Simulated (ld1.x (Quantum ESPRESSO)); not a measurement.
**F: generating and testing a PAW potential**

Task: generate the file, and judge it by its errors in other configurations, its logarithmic derivatives, its ghosts and its cutoff.

Method: ld1.x (Quantum ESPRESSO) 7.5, PBE, scalar-relativistic.

## Step 1: The atom and the settings

The settings as typed:

```json
{
  "element": "fluorine (F, Z = 9)",
  "type": "PAW",
  "frozen core": "[He]",
  "valence charge": "7",
  "reference configuration": "2s2 2p5",
  "partial waves": "2s (bound): rcut 0.40, rcutus 0.55 bohr; 2s channel at -1.4 Ry: rcut 0.40, rcutus 0.55 bohr; 2p (bound): rcut 1.65, rcutus 2.05 bohr; 2p channel at -0.1 Ry: rcut 1.65, rcutus 2.05 bohr; 3d channel at 0.45 Ry: rcut 1.80, rcutus 2.10 bohr; 3d channel at 1.3 Ry: rcut 1.80, rcutus 2.10 bohr",
  "local potential": "all-electron potential smoothed inside 0.45 bohr (lloc = -1)",
  "core correction": "Bessel-smoothed model core, default radius (core density twice the valence density)",
  "augmentation charge": "BESSEL, radius 0.35 bohr"
}
```

## Step 2: Generating the potential

The input, F.in:

```
 &input
   title='F', zed=9., rel=1, dft='PBE', iswitch=3,
   config='[He] 2s2 2p5 3d-2',
   nld=3, rlderiv=2.30, eminld=-4.0, emaxld=5.0, deld=0.02
 /
 &inputp
   pseudotype=3, lpaw=.true., tm=.true., lloc=-1, rcloc=0.45,
   nlcc=.true., new_core_ps=.true.,
   which_augfun='BESSEL', rmatch_augfun=0.35,
   file_pseudopw='F.UPF', file_wfcaegen='ae.wfc', file_wfcncgen='nc.wfc', file_beta='beta', file_chi='chi', file_wfcusgen='us.wfc'
 /
6
2S  1  0   2.00   0.00  0.40  0.55  0.0
2S  1  0   0.00  -1.40  0.40  0.55  0.0
2P  2  1   5.00   0.00  1.65  2.05  0.0
2P  2  1   0.00  -0.10  1.65  2.05  0.0
3D  3  2  -2.00   0.45  1.80  2.10  0.0
3D  3  2  -2.00   1.30  1.80  2.10  0.0
 &test
   configts(1)='2s2 2p5'
 /
```

Launch:

```
ld1.x < F.in > F.out
```

Output in F.out (without the banner and most projector matrices):

```text
     Program LD1 v.7.5
     --------------------------- All-electron run ----------------------------

     F
     scalar relativistic calculation

     atomic number is  9.00
     dft =PBE   lsd =0 sic =0 latt =0  beta=0.20 tr2=1.0E-14
     Exchange-correlation= PBE
                           (   1   4   3   4   0   0   0)
     mesh =1105 r(mesh) =  99.76081 a.u. xmin = -7.00 dx = 0.01250
     1 Ry =  13.60569312 eV, c = 137.03599908

     n l     nl                  e(Ry)          e(Ha)          e(eV)
     1 0     1S 1( 2.00)       -48.7570       -24.3785      -663.3734
     2 0     2S 1( 2.00)        -2.1976        -1.0988       -29.8996
     2 1     2P 1( 5.00)        -0.8167        -0.4083       -11.1117

     final scf error:  6.3E-15 reached in  26 iterations

     Etot =    -199.489330 Ry,     -99.744665 Ha,   -2714.190600 eV

     Ekin =     199.322998 Ry,      99.661499 Ha,    2711.927538 eV
     Encl =    -477.724055 Ry,    -238.862027 Ha,   -6499.766885 eV
     Eh   =      99.339620 Ry,      49.669810 Ha,    1351.584389 eV
     Exc  =     -20.427893 Ry,     -10.213946 Ha,    -277.935642 eV

     normalization and overlap integrals

     s(1S/1S) =  1.000000  <r> =   0.1763  <r2> =    0.0420  r(max) =   0.1139
     s(2S/2S) =  1.000000  <r> =   1.0034  <r2> =    1.2282  r(max) =   0.7617
     s(2P/2P) =  1.000000  <r> =   1.1050  <r2> =    1.6384  r(max) =   0.7066

     ------------------------ End of All-electron run ------------------------

     --------------------- Generating PAW atomic setup --------------------

      Generating local potential from pseudized AE potential:
      Matching radius rcloc =   0.4500

      Local pseudo, rcloc= 0.451 Estimated cut-off energy=   115.45 Ry

      Computing core charge for nlcc:

       r > 0.28 : true rho core
      Core charge pseudized with two Bessel functions
      Integrated core pseudo-charge :   1.45
      Wfc-us  2S rcutus= 0.550  Estimated cut-off energy=   135.09 Ry
      Wfc-us  2S rcutus= 0.550  Estimated cut-off energy=   136.05 Ry
      Wfc-us  2P rcutus= 2.070  Estimated cut-off energy=    19.10 Ry
      Wfc-us  2P rcutus= 2.070  Estimated cut-off energy=    35.19 Ry
      Wfc-us  3D rcutus= 2.123  Estimated cut-off energy=    22.68 Ry
      Wfc-us  3D rcutus= 2.123  Estimated cut-off energy=    23.55 Ry

     Required augmentation: BESSEL   radius:    0.350000
     Suggested rho cutoff for augmentation: 806.30 Ry

     Estimated PAW energy =  -59.076598 Ryd

     The PAW screened D coefficients
     1.57697     2.19769     0.00000     0.00000     0.00000     0.00000
     2.19769     3.06199     0.00000     0.00000     0.00000     0.00000
     0.00000     0.00000    -0.83410    -0.27567     0.00000     0.00000
     0.00000     0.00000    -0.27567    -0.32803     0.00000     0.00000
     0.00000     0.00000     0.00000     0.00000    -0.00164    -0.00126
     0.00000     0.00000     0.00000     0.00000    -0.00126     0.00096

     The PAW descreened D coefficients (US)
     3.41780     4.66935     0.00000     0.00000     0.00000     0.00000
     4.66935     6.38232     0.00000     0.00000     0.00000     0.00000
     0.00000     0.00000    31.09647    11.56219     0.00000     0.00000
     0.00000     0.00000    11.56219     0.15540     0.00000     0.00000
     0.00000     0.00000     0.00000     0.00000     0.05425     0.12791
     0.00000     0.00000     0.00000     0.00000     0.12791     0.22369

     ------------------- End of pseudopotential generation -------------------

     [... the all-electron block is printed once more ...]


     Computing logarithmic derivative in   2.30261
     Computing logarithmic derivative in   2.30261
     Computing the partial wave expansion
     R is outside the sphere for l=    0 j= 0.00
     R is outside the sphere for l=    0 j= 0.00
     R is outside the sphere for l=    1 j= 0.00
     R is outside the sphere for l=    1 j= 0.00
     R is outside the sphere for l=    2 j= 0.00
     R is outside the sphere for l=    2 j= 0.00

     ---------------------- Testing the pseudopotential ----------------------

     F
     scalar relativistic calculation

     atomic number is  9.00   valence charge is  7.00
     dft = SLA  PW   PBX  PBC   lsd =0 sic =0 latt =0  beta=0.20 tr2=1.0E-14
     mesh =1105 r(mesh) =  99.76081 xmin = -7.00 dx = 0.01250

     n l     nl             e AE (Ry)        e PS (Ry)    De AE-PS (Ry)
     1 0     2S   1( 2.00)       -2.19758       -2.19763        0.00005
     2 1     2P   1( 5.00)       -0.81670       -0.81669       -0.00000

     eps = 1.1E-16  iter = 19

     Etot =    -199.489330 Ry,     -99.744665 Ha,   -2714.190600 eV
     Etotps =   -59.076691 Ry,     -29.538346 Ha,    -803.779330 eV

     Ekin =      50.391616 Ry,      25.195808 Ha,     685.612860 eV
     Encl =    -131.495759 Ry,     -65.747879 Ha,   -1789.090937 eV
     Ehrt =      42.455344 Ry,      21.227672 Ha,     577.634378 eV
     Ecxc =     -20.427892 Ry,     -10.213946 Ha,    -277.935631 eV
     (Ecc =      -5.689541 Ry,      -2.844770 Ha,     -77.410143 eV)

     ---------------------- End of pseudopotential test ----------------------
```

Wall time 0.92 s (1 thread of Neoverse-V1, shared host). (Generation and the later configuration tests together.)

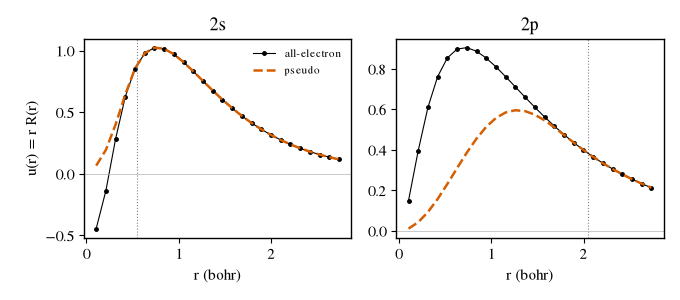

Bound waves of the atom and their pseudo partners (2s, 2p), with the matching radii dotted. The curves join 26 sampled radii.

## Step 3: Transferability test

The input, F.test.in:

```
 &input
   title='F', zed=9., rel=1, dft='PBE', iswitch=2,
   config='[He] 2s2 2p5 3d-2'
 /
 &test
   file_pseudo='F.UPF', nconf=8,
   configts(1)='2s2 2p5',
   configts(2)='2s2 2p4',
   configts(3)='2s2 2p3',
   configts(4)='2s2 2p2',
   configts(5)='2s1 2p6',
   configts(6)='2s2 2p1',
   configts(7)='2s1 2p5',
   configts(8)='2s2 2p4.5'
 /
```

Launch:

```
ld1.x < F.test.in > F.test.out
```

F.test.out, the pseudopotential blocks:

```text
     ---------------------- Testing the pseudopotential ----------------------

     F
     scalar relativistic calculation

     atomic number is  9.00   valence charge is  7.00
     dft =SLA  PW   PBX  PBC   lsd =0 sic =0 latt =0  beta=0.20 tr2=1.0E-14
     mesh =1105 r(mesh) =  99.76081 xmin = -7.00 dx = 0.01250

     n l     nl             e AE (Ry)        e PS (Ry)    De AE-PS (Ry)
     1 0     2S   1( 2.00)       -2.19758       -2.19763        0.00005
     2 1     2P   1( 5.00)       -0.81670       -0.81669       -0.00000

     eps = 9.7E-15  iter = 20

     Etot =    -199.489330 Ry,     -99.744665 Ha,   -2714.190600 eV
     Etotps =   -59.076691 Ry,     -29.538345 Ha,    -803.779328 eV

     Ekin =      50.391616 Ry,      25.195808 Ha,     685.612866 eV
     Encl =    -131.495759 Ry,     -65.747879 Ha,   -1789.090938 eV
     Ehrt =      42.455344 Ry,      21.227672 Ha,     577.634376 eV
     Ecxc =     -20.427892 Ry,     -10.213946 Ha,    -277.935632 eV
     (Ecc =      -5.689541 Ry,      -2.844770 Ha,     -77.410143 eV)

     ---------------------- End of pseudopotential test ----------------------
```

7 tests gave no usable energy difference (2s2 2p4; 2s2 2p3; 2s2 2p2; 2s1 2p6; others); the test run stopped with "negative rho".

## Step 4: Logarithmic derivatives

Taken from the files of the generation run. The phase is arctan(r·u′/u) with u = r·R, unwrapped, with energies in Ry. A pole is an energy at which the radial function vanishes at the test radius. The pseudo phase is shifted by a multiple of π to meet the all-electron one at the reference energy. Levels narrower than the energy grid can be missing from the poles. Left out: p, where the overlap operator is not positive , so their phases aren't trusted. The last column is the largest difference on the grid between −1 and +1 Ry.

```tsv
channel	radius (bohr)	reference (Ry)	poles AE	poles PS	window around the reference with phases within 0.05 rad (Ry)	largest difference near zero (rad)
s	2.30	-2.20	-2.06, 4.82	-2.06, 4.82	the whole range	0.000
d	2.30	0.45	4.30	1.73, 4.47	below 1.7	0.000
```

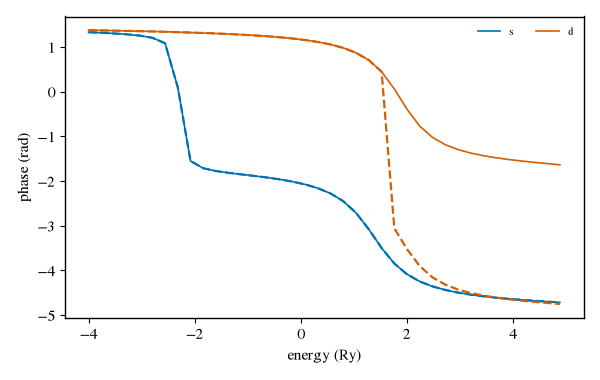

All-electron (solid) and pseudo (dashed) phases against energy.

## Step 5: Plane-wave convergence, by spherical Bessel functions

This step uses the generator's waves and projectors in a separate script. Basis: spherical Bessel functions vanishing at 20 bohr, q² up to the cutoff; potential fixed at the reference.

No cutoffs are read. The overlap operator is not positive in p (lowest eigenvalue -0.924), so the test is not defined there. Ghost test: ghost state, bound below the all-electron valence or empty levels of the same l: s at -197.2 eV (p not tested).

## Step 6: What came out

| quantity | value |
| --- | --- |
| cutoffs | not determined |
| bound ghosts | s at -197.19 eV |
| configuration tests | no usable energy difference |
| largest phase difference near zero energy, channels read | 0.000 rad |
| lowest eigenvalue of the overlap (Bessel basis) | -0.924 (p) |

It has a bound ghost (s), a state that the atom doesn't have, and that rules the file out. The overlap operator is not positive definite in p, so a plane-wave run would break down once the basis is large enough. The test run broke off, so later configurations gave nothing; no test gave an energy difference. No cutoffs are read. Near zero energy the phases of the channels with partial waves that could be evaluated agree within 0.001 rad. The pseudo curves have a pole with no partner nearby in the atom's: d at 1.73 Ry. At positive energy that is a spurious or a displaced resonance.
